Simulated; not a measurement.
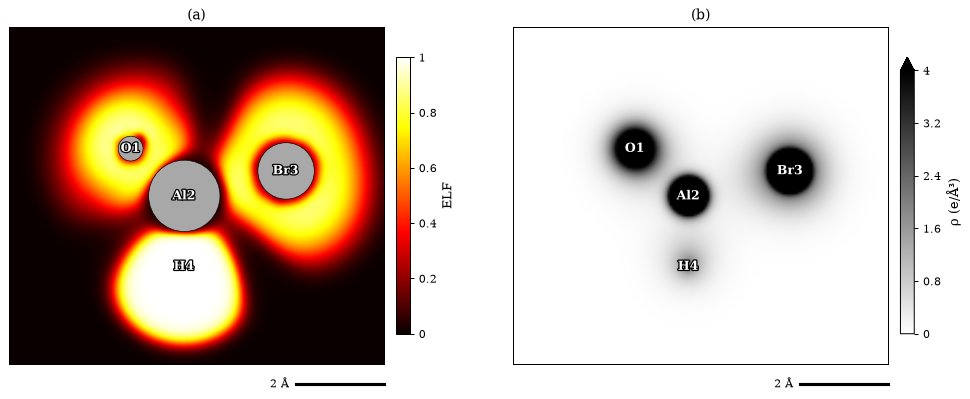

*AlBrHO (SMILES [O-][AlH][Br]) (charge −1). (a) electron localisation function; (b) total electron density on the molecular plane. Grey discs cover the atomic cores in the ELF map.*

Geometry: PBE0-D4/def2-TZVPD.

All numbers below come from RKS PBE0-D4/def2-TZVPPD.

```xyz
4

O     0.5588   -1.3101    1.1541
Al    0.2098   -0.0763    0.1558
Br   -1.8373    0.1741   -1.0350
H     1.0687    1.2123   -0.2749
```

What does the map show?

Answer.
- Atoms in the plane: O, Al, Br and H.
- Al–O (1.63 Å): ρ at the midpoint is about 1.1 e/Å³; the ELF peaks at about 0.85 in the valence shell of O, 0.6 Å from its nucleus, and is about 0.40 at the midpoint.
- Al–Br (2.38 Å): the density is about 0.52 e/Å³ at the midpoint; the ELF peaks at about 0.85 in the valence shell of Br, 1.1 Å from its nucleus, and is about 0.85 at the midpoint.
- Al–H (1.61 Å): the density is about 0.52 e/Å³ at the midpoint; the ELF climbs to about 1 towards the hydrogen.
- The ELF also peaks beside Br3 and O1, away from the bonds: lone-pair regions.

Timing: the PBE0-D4/def2-TZVPPD run behind this (4 atoms in its input) took 1.9 s (wall time) on 2 threads of Intel Xeon Platinum 8488C. The command was `dft run in.yaml --threads 2 --pin off --events-out ev --progress --plain --max-ram 4352MiB`. The host was shared with other jobs. The program was a development build.
